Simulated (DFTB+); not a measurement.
Geometry relaxation, with input and output: CH$_{5}$BF$_{2}$Si (part 2 of 2)

The same run, continued: CH$_{5}$BF$_{2}$Si, SMILES BC(F)[SiH2]F; GFN2-xTB, R-SCC, dispersion built in (DFTB+ 25.1). The geometry comes from this level: PBE0-D4/def2-TZVP.

Geometry of the input (Å):
```
B  -0.1433  -1.0189  -1.1458
C  -0.2462  -0.7016  0.3422
F  0.5763  -1.4356  1.2017
Si 0.2813  1.1285  0.5478
F  -0.9164  2.0506  0.0302
H  -0.8923  -0.4417  -1.8786
H  0.7044  -1.7395  -1.5758
H  -1.2743  -0.7199  0.7307
H  0.5001  1.3744  1.9898
H  1.4934  1.4527  -0.2392
```

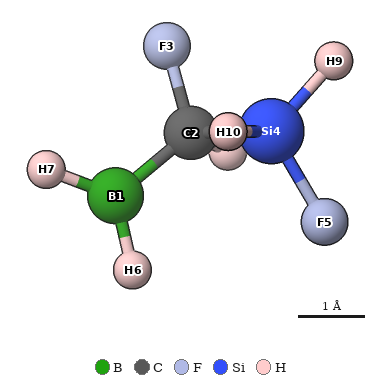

*The geometry at step 8 of the log (ball-and-stick view, seen at a tilt; atoms are numbered from 1 in the order of the input).*

## Output, continued
```
total energy  -1.7165009E+01 H       energy change -6.5232404E-05 H
gradient norm  5.6458913E-03 H/a0    max. gradient  2.2822170E-03 H/a0
step length    3.1552667E-02 a0      max. step      1.2662671E-02 a0

--------------------------------------------------------------------------------

***  Geometry step: 10

 iSCC Total electronic   Diff electronic      SCC error
    1   -0.17260688E+02    0.00000000E+00    0.14210425E-01
    2   -0.17260667E+02    0.58429250E-03    0.12099002E-01
    3   -0.17260573E+02    0.20848853E-04    0.22379439E-02
    4   -0.17260575E+02    0.94123876E-04    0.14552966E-02
    5   -0.17260582E+02   -0.21390249E-05    0.38931956E-03
    6   -0.17260583E+02   -0.71689485E-05    0.15759277E-03
    7   -0.17260582E+02   -0.31715565E-06    0.73108223E-04
    8   -0.17260582E+02    0.32903179E-06    0.32640253E-04
    9   -0.17260582E+02    0.78292771E-06    0.10859811E-04
   10   -0.17260581E+02    0.13569159E-06    0.63699667E-05

Total Energy:                      -17.1650555685 H         -467.0849 eV
Extrapolated to 0K:                -17.1650555685 H         -467.0849 eV
Total Mermin free energy:          -17.1650555685 H         -467.0849 eV
Force related energy:              -17.1650555685 H         -467.0849 eV

total energy  -1.7165056E+01 H       energy change -4.6362703E-05 H
gradient norm  4.3655003E-03 H/a0    max. gradient  1.7364665E-03 H/a0
step length    2.5515972E-02 a0      max. step      1.1040365E-02 a0

--------------------------------------------------------------------------------

***  Geometry step: 11

 iSCC Total electronic   Diff electronic      SCC error
    1   -0.17260718E+02    0.00000000E+00    0.78518969E-02
    2   -0.17260710E+02   -0.13628664E-03    0.71636610E-02
    3   -0.17260678E+02    0.79507699E-05    0.35365511E-02
    4   -0.17260670E+02    0.31801337E-04    0.79531770E-03
    5   -0.17260672E+02    0.79423703E-05    0.45480328E-03
    6   -0.17260672E+02   -0.15448436E-05    0.15944293E-03
    7   -0.17260672E+02   -0.77746382E-06    0.52302040E-04
    8   -0.17260671E+02    0.63996589E-06    0.22766223E-04
    9   -0.17260671E+02    0.49754710E-06    0.72996420E-05

Total Energy:                      -17.1650833300 H         -467.0857 eV
Extrapolated to 0K:                -17.1650833300 H         -467.0857 eV
Total Mermin free energy:          -17.1650833300 H         -467.0857 eV
Force related energy:              -17.1650833300 H         -467.0857 eV

total energy  -1.7165083E+01 H       energy change -2.7761417E-05 H
gradient norm  3.6163906E-03 H/a0    max. gradient  1.3176842E-03 H/a0
step length    1.6147673E-02 a0      max. step      6.8542157E-03 a0

--------------------------------------------------------------------------------

***  Geometry step: 12

 iSCC Total electronic   Diff electronic      SCC error
    1   -0.17261183E+02    0.00000000E+00    0.64426935E-02
    2   -0.17261185E+02   -0.51221553E-03    0.54378599E-02
    3   -0.17261187E+02   -0.13190880E-05    0.30565405E-02
    4   -0.17261185E+02   -0.18526616E-05    0.80853194E-03
    5   -0.17261186E+02    0.13323098E-05    0.37831359E-03
    6   -0.17261186E+02   -0.44484845E-06    0.16676400E-03
    7   -0.17261185E+02   -0.18573423E-06    0.49925794E-04
    8   -0.17261184E+02    0.74953995E-06    0.15306438E-04
    9   -0.17261184E+02    0.60025430E-06    0.66211475E-05

Total Energy:                      -17.1651068033 H         -467.0863 eV
Extrapolated to 0K:                -17.1651068033 H         -467.0863 eV
Total Mermin free energy:          -17.1651068033 H         -467.0863 eV
Force related energy:              -17.1651068033 H         -467.0863 eV

total energy  -1.7165107E+01 H       energy change -2.3473379E-05 H
gradient norm  3.7057514E-03 H/a0    max. gradient  1.8286474E-03 H/a0
step length    1.4855070E-02 a0      max. step      6.7801924E-03 a0

--------------------------------------------------------------------------------

***  Geometry step: 13

 iSCC Total electronic   Diff electronic      SCC error
    1   -0.17261928E+02    0.00000000E+00    0.93973834E-02
    2   -0.17261936E+02   -0.74321971E-03    0.76830965E-02
    3   -0.17261970E+02   -0.83515954E-05    0.17509072E-02
    4   -0.17261972E+02   -0.34397853E-04    0.81017115E-03
    5   -0.17261970E+02   -0.14527034E-05    0.31009340E-03
    6   -0.17261969E+02    0.15599851E-05    0.14054586E-03
    7   -0.17261969E+02    0.90363388E-06    0.30211421E-04
    8   -0.17261968E+02    0.78567170E-06    0.15025646E-04
    9   -0.17261968E+02    0.33791028E-06    0.65150278E-05

Total Energy:                      -17.1651332028 H         -467.0870 eV
Extrapolated to 0K:                -17.1651332028 H         -467.0870 eV
Total Mermin free energy:          -17.1651332028 H         -467.0870 eV
Force related energy:              -17.1651332028 H         -467.0870 eV

total energy  -1.7165133E+01 H       energy change -2.6399506E-05 H
gradient norm  3.9277314E-03 H/a0    max. gradient  2.1047074E-03 H/a0
step length    1.9535031E-02 a0      max. step      9.2294380E-03 a0

--------------------------------------------------------------------------------

***  Geometry step: 14

 iSCC Total electronic   Diff electronic      SCC error
    1   -0.17262634E+02    0.00000000E+00    0.12177282E-01
    2   -0.17262646E+02   -0.66605441E-03    0.99166259E-02
    3   -0.17262702E+02   -0.12069736E-04    0.79894919E-03
    4   -0.17262705E+02   -0.55094384E-04    0.40479000E-03
    5   -0.17262703E+02   -0.36947335E-05    0.30904651E-03
    6   -0.17262700E+02    0.21786633E-05    0.12416670E-03
    7   -0.17262700E+02    0.27007417E-05    0.49682090E-04
    8   -0.17262700E+02    0.55798796E-06    0.14410537E-04
    9   -0.17262700E+02   -0.14569761E-06    0.50475262E-05

Total Energy:                      -17.1651580015 H         -467.0877 eV
Extrapolated to 0K:                -17.1651580015 H         -467.0877 eV
Total Mermin free energy:          -17.1651580015 H         -467.0877 eV
Force related energy:              -17.1651580015 H         -467.0877 eV

total energy  -1.7165158E+01 H       energy change -2.4798621E-05 H
gradient norm  3.3252006E-03 H/a0    max. gradient  1.2990758E-03 H/a0
step length    2.2457775E-02 a0      max. step      1.0766945E-02 a0

--------------------------------------------------------------------------------

***  Geometry step: 15

 iSCC Total electronic   Diff electronic      SCC error
    1   -0.17262896E+02    0.00000000E+00    0.97485341E-02
    2   -0.17262903E+02   -0.19601933E-03    0.78858096E-02
    3   -0.17262933E+02   -0.73826770E-05    0.21116179E-02
    4   -0.17262944E+02   -0.29920482E-04    0.62488116E-03
    5   -0.17262942E+02   -0.10912731E-04    0.15598356E-03
    6   -0.17262940E+02    0.24896999E-05    0.60465945E-04
    7   -0.17262940E+02    0.12507021E-05    0.37889437E-04
    8   -0.17262940E+02    0.35101488E-06    0.12724889E-04
    9   -0.17262940E+02    0.13841384E-06    0.23836606E-05

Total Energy:                      -17.1651723497 H         -467.0881 eV
Extrapolated to 0K:                -17.1651723497 H         -467.0881 eV
Total Mermin free energy:          -17.1651723497 H         -467.0881 eV
Force related energy:              -17.1651723497 H         -467.0881 eV

total energy  -1.7165172E+01 H       energy change -1.4348233E-05 H
gradient norm  2.3251489E-03 H/a0    max. gradient  9.1260936E-04 H/a0
step length    1.5610516E-02 a0      max. step      7.4990433E-03 a0

Geometry converged

--------------------------------------------------------------------------------
--------------------------------------------------------------------------------
Pre-SCC initialisation                 +       0.01 (  7.6%)       0.01 (  6.9%)
SCC                                    +       0.11 ( 74.6%)       0.12 ( 75.6%)
Post-SCC processing                    +       0.03 ( 17.2%)       0.03 ( 16.3%)
--------------------------------------------------------------------------------
Missing                                +       0.00 (  0.6%)       0.00 (  1.2%)
Total                                  =       0.15 (100.0%)       0.16 (100.0%)
--------------------------------------------------------------------------------
```

## File detailed.out
```
Fermi distribution function

Geometry optimization step: 15

********************************************************************************
 iSCC Total electronic   Diff electronic      SCC error
    9   -0.17262940E+02    0.13841384E-06    0.23836606E-05
********************************************************************************

 Total charge:    -0.00000000

 Atomic gross charges (e)
 Atom           Charge
    1       0.21972972
    2      -0.03228984
    3      -0.29093496
    4       0.56942099
    5      -0.26767954
    6      -0.08705831
    7      -0.07207831
    8       0.05249070
    9      -0.03882269
   10      -0.05277776

Nr. of electrons (up):     30.00000000
Atom populations (up)
 Atom       Population
    1       2.78027028
    2       4.03228984
    3       7.29093496
    4       3.43057901
    5       7.26767954
    6       1.08705831
    7       1.07207831
    8       0.94750930
    9       1.03882269
   10       1.05277776

l-shell populations (up)
 Atom Sh.   l       Population
    1   1   0       0.94232406
    1   2   1       1.83794622
    2   1   0       1.09552318
    2   2   1       2.93676666
    3   1   0       1.81460739
    3   2   1       5.47632757
    4   1   0       1.35408781
    4   2   1       1.72164306
    4   3   2       0.35484813
    5   1   0       1.75689689
    5   2   1       5.51078265
    6   1   0       1.08705831
    7   1   0       1.07207831
    8   1   0       0.94750930
    9   1   0       1.03882269
   10   1   0       1.05277776

Orbital populations (up)
 Atom Sh.   l   m       Population  Label
    1   1   0   0       0.94232406  s
    1   2   1  -1       0.41104152  p_y
    1   2   1   0       0.80778940  p_z
    1   2   1   1       0.61911530  p_x
    2   1   0   0       1.09552318  s
    2   2   1  -1       0.98776421  p_y
    2   2   1   0       1.02620151  p_z
    2   2   1   1       0.92280094  p_x
    3   1   0   0       1.81460739  s
    3   2   1  -1       1.82789450  p_y
    3   2   1   0       1.80854804  p_z
    3   2   1   1       1.83988503  p_x
    4   1   0   0       1.35408781  s
    4   2   1  -1       0.54861090  p_y
    4   2   1   0       0.65840160  p_z
    4   2   1   1       0.51463056  p_x
    4   3   2  -2       0.09926304  d_xy
    4   3   2  -1       0.08678025  d_yz
    4   3   2   0       0.02613156  d_z2
    4   3   2   1       0.08769587  d_xz
    4   3   2   2       0.05497741  d_x2-y2
    5   1   0   0       1.75689689  s
    5   2   1  -1       1.83992686  p_y
    5   2   1   0       1.87684942  p_z
    5   2   1   1       1.79400638  p_x
    6   1   0   0       1.08705831  s
    7   1   0   0       1.07207831  s
    8   1   0   0       0.94750930  s
    9   1   0   0       1.03882269  s
   10   1   0   0       1.05277776  s

Fermi level:                        -0.3357385600 H           -9.1359 eV
Band energy:                       -16.6177823831 H         -452.1929 eV
TS:                                  0.0000000000 H            0.0000 eV
Band free energy (E-TS):           -16.6177823831 H         -452.1929 eV
Extrapolated E(0K):                -16.6177823831 H         -452.1929 eV
Input / Output electrons (q):     30.0000000000     30.0000000000

Energy H0:                         -17.3193621842 H         -471.2838 eV
Energy SCC:                          0.0564221623 H            1.5353 eV
Total Electronic energy:           -17.2629400219 H         -469.7485 eV
Repulsive energy:                    0.1028768735 H            2.7994 eV
Total energy:                      -17.1651723497 H         -467.0881 eV
Extrapolated to 0:                 -17.1651723497 H         -467.0881 eV
Total Mermin free energy:          -17.1651723497 H         -467.0881 eV
Force related energy:              -17.1651723497 H         -467.0881 eV

Non-constrained calculation

SCC converged

Full geometry written in geo_end.{xyz|gen}

Total Forces
    1      0.000012592844     -0.000303077882     -0.000912609360
    2      0.000086322971      0.000671581351      0.000081734618
    3     -0.000231782017     -0.000037741965     -0.000109668133
    4      0.000167772325      0.000047177278      0.000013171327
    5     -0.000907707204      0.000455182901     -0.000398327884
    6     -0.000837870322     -0.000345964996      0.000233445110
    7      0.000776470933     -0.000185867097     -0.000130081087
    8     -0.000051867407      0.000075041855      0.000395029839
    9      0.000233642712     -0.000188894293      0.000419103935
   10      0.000752425163     -0.000187437153      0.000408201636

Maximal derivative component:        0.912609E-03 au

Dipole moment:    0.10561551    0.38422631   -0.04682109 au
Dipole moment:    0.26844788    0.97660595   -0.11900734 Debye

Geometry converged
```

## Trajectory as extended XYZ (Å, eV, eV/Å), 16 frames, from step=0 to step=15
```
10
Properties=species:S:1:pos:R:3 step=0 energy=-467.00652
B    -0.1433   -1.0189   -1.1458
C    -0.2462   -0.7016    0.3422
F     0.5763   -1.4356    1.2017
Si    0.2813    1.1285    0.5478
F    -0.9164    2.0506    0.0302
H    -0.8923   -0.4417   -1.8786
H     0.7044   -1.7395   -1.5758
H    -1.2743   -0.7199    0.7307
H     0.5001    1.3744    1.9898
H     1.4934    1.4527   -0.2392
10
Properties=species:S:1:pos:R:3 step=1 energy=-467.04019
B    -0.1426   -1.0207   -1.1562
C    -0.2484   -0.7001    0.3431
F     0.5735   -1.4363    1.2020
Si    0.2929    1.1315    0.5523
F    -0.9182    2.0519    0.0294
H    -0.8888   -0.4459   -1.8748
H     0.7002   -1.7355   -1.5736
H    -1.2725   -0.7227    0.7326
H     0.4981    1.3743    1.9853
H     1.4887    1.4525   -0.2372
10
Properties=species:S:1:pos:R:3 step=2 energy=-467.06153
B    -0.1421   -1.0227   -1.1687
C    -0.2502   -0.6963    0.3396
F     0.5672   -1.4384    1.2025
Si    0.3093    1.1383    0.5586
F    -0.9173    2.0516    0.0297
H    -0.8832   -0.4536   -1.8692
H     0.6937   -1.7289   -1.5705
H    -1.2698   -0.7291    0.7373
H     0.4942    1.3749    1.9785
H     1.4812    1.4531   -0.2348
10
Properties=species:S:1:pos:R:3 step=3 energy=-467.06530
B    -0.1423   -1.0227   -1.1692
C    -0.2500   -0.6940    0.3368
F     0.5637   -1.4394    1.2020
Si    0.3120    1.1404    0.5598
F    -0.9146    2.0502    0.0307
H    -0.8824   -0.4563   -1.8688
H     0.6926   -1.7275   -1.5704
H    -1.2686   -0.7320    0.7394
H     0.4926    1.3760    1.9778
H     1.4801    1.4544   -0.2352
10
Properties=species:S:1:pos:R:3 step=4 energy=-467.07227
B    -0.1431   -1.0224   -1.1676
C    -0.2494   -0.6872    0.3299
F     0.5525   -1.4426    1.1996
Si    0.3171    1.1445    0.5622
F    -0.9057    2.0461    0.0343
H    -0.8821   -0.4637   -1.8699
H     0.6912   -1.7245   -1.5709
H    -1.2641   -0.7409    0.7452
H     0.4878    1.3801    1.9784
H     1.4788    1.4596   -0.2384
10
Properties=species:S:1:pos:R:3 step=5 energy=-467.07459
B    -0.1434   -1.0221   -1.1665
C    -0.2495   -0.6845    0.3292
F     0.5473   -1.4443    1.1980
Si    0.3192    1.1445    0.5631
F    -0.9021    2.0451    0.0357
H    -0.8832   -0.4670   -1.8718
H     0.6915   -1.7237   -1.5716
H    -1.2617   -0.7446    0.7472
H     0.4854    1.3827    1.9803
H     1.4794    1.4629   -0.2408
10
Properties=species:S:1:pos:R:3 step=6 energy=-467.07793
B    -0.1440   -1.0216   -1.1656
C    -0.2502   -0.6809    0.3308
F     0.5391   -1.4482    1.1950
Si    0.3238    1.1431    0.5650
F    -0.8966    2.0448    0.0376
H    -0.8865   -0.4731   -1.8764
H     0.6928   -1.7228   -1.5729
H    -1.2580   -0.7503    0.7501
H     0.4810    1.3883    1.9851
H     1.4814    1.4698   -0.2458
10
Properties=species:S:1:pos:R:3 step=7 energy=-467.07978
B    -0.1445   -1.0212   -1.1662
C    -0.2507   -0.6801    0.3330
F     0.5357   -1.4519    1.1936
Si    0.3275    1.1417    0.5666
F    -0.8938    2.0457    0.0384
H    -0.8894   -0.4773   -1.8801
H     0.6940   -1.7223   -1.5736
H    -1.2572   -0.7528    0.7514
H     0.4783    1.3923    1.9887
H     1.4829    1.4747   -0.2491
10
Properties=species:S:1:pos:R:3 step=8 energy=-467.08192
B    -0.1453   -1.0205   -1.1679
C    -0.2513   -0.6810    0.3358
F     0.5337   -1.4579    1.1927
Si    0.3327    1.1407    0.5690
F    -0.8905    2.0476    0.0393
H    -0.8934   -0.4829   -1.8850
H     0.6956   -1.7215   -1.5742
H    -1.2583   -0.7544    0.7524
H     0.4748    1.3978    1.9932
H     1.4847    1.4811   -0.2527
10
Properties=species:S:1:pos:R:3 step=9 energy=-467.08369
B    -0.1462   -1.0200   -1.1699
C    -0.2516   -0.6834    0.3375
F     0.5337   -1.4646    1.1925
Si    0.3374    1.1409    0.5714
F    -0.8867    2.0494    0.0402
H    -0.8974   -0.4888   -1.8894
H     0.6969   -1.7203   -1.5741
H    -1.2609   -0.7545    0.7529
H     0.4718    1.4031    1.9968
H     1.4857    1.4871   -0.2553
10
Properties=species:S:1:pos:R:3 step=10 energy=-467.08496
B    -0.1469   -1.0197   -1.1714
C    -0.2516   -0.6862    0.3375
F     0.5348   -1.4704    1.1925
Si    0.3405    1.1420    0.5734
F    -0.8829    2.0504    0.0413
H    -0.9006   -0.4939   -1.8925
H     0.6976   -1.7187   -1.5737
H    -1.2637   -0.7534    0.7529
H     0.4696    1.4073    1.9986
H     1.4857    1.4915   -0.2562
10
Properties=species:S:1:pos:R:3 step=11 energy=-467.08571
B    -0.1475   -1.0198   -1.1716
C    -0.2514   -0.6883    0.3366
F     0.5358   -1.4740    1.1919
Si    0.3416    1.1428    0.5746
F    -0.8798    2.0508    0.0422
H    -0.9023   -0.4976   -1.8937
H     0.6979   -1.7172   -1.5731
H    -1.2651   -0.7517    0.7524
H     0.4685    1.4099    1.9986
H     1.4849    1.4939   -0.2555
10
Properties=species:S:1:pos:R:3 step=12 energy=-467.08635
B    -0.1482   -1.0202   -1.1712
C    -0.2511   -0.6897    0.3355
F     0.5363   -1.4767    1.1905
Si    0.3418    1.1429    0.5754
F    -0.8767    2.0510    0.0431
H    -0.9038   -0.5011   -1.8941
H     0.6980   -1.7154   -1.5724
H    -1.2654   -0.7496    0.7516
H     0.4678    1.4121    1.9980
H     1.4837    1.4958   -0.2539
10
Properties=species:S:1:pos:R:3 step=13 energy=-467.08707
B    -0.1492   -1.0210   -1.1704
C    -0.2505   -0.6908    0.3345
F     0.5362   -1.4797    1.1878
Si    0.3419    1.1417    0.5764
F    -0.8730    2.0516    0.0440
H    -0.9059   -0.5060   -1.8943
H     0.6986   -1.7131   -1.5716
H    -1.2647   -0.7467    0.7503
H     0.4671    1.4150    1.9972
H     1.4822    1.4981   -0.2515
10
Properties=species:S:1:pos:R:3 step=14 energy=-467.08774
B    -0.1503   -1.0221   -1.1697
C    -0.2499   -0.6912    0.3340
F     0.5354   -1.4828    1.1842
Si    0.3421    1.1391    0.5774
F    -0.8696    2.0528    0.0449
H    -0.9087   -0.5117   -1.8944
H     0.6997   -1.7106   -1.5708
H    -1.2634   -0.7433    0.7489
H     0.4664    1.4183    1.9966
H     1.4809    1.5008   -0.2485
10
Properties=species:S:1:pos:R:3 step=15 energy=-467.08814
B    -0.1512   -1.0231   -1.1697
C    -0.2494   -0.6908    0.3342
F     0.5344   -1.4848    1.1815
Si    0.3423    1.1368    0.5780
F    -0.8680    2.0540    0.0451
H    -0.9110   -0.5157   -1.8944
H     0.7010   -1.7091   -1.5705
H    -1.2622   -0.7412    0.7481
H     0.4661    1.4204    1.9967
H     1.4806    1.5026   -0.2464
```

## Key numbers

| quantity | value |
| --- | --- |
| outcome | converged |
| Mermin free energy | −17.165172 hartree |
| basis functions | 30 |
| largest force | 0.056 eV/Å |
| HOMO | −11.11 eV |
| LUMO | −7.16 eV |
| dipole moment | 1.02 D |
| hardware | 1 thread of Intel Xeon @ 2.90GHz (Ice Lake), 32 GiB of memory available, shared host |
| peak memory | 0.073 GiB |

Settings noted for this run: optimiser.

Cost: the DFTB+ run behind this (10 atoms in its input) took 0.2 s (wall time) on one thread of Intel Xeon Platinum 8375C (Ice Lake). The command was `dftb+ > dftb.out`. The machine was shared with other jobs.
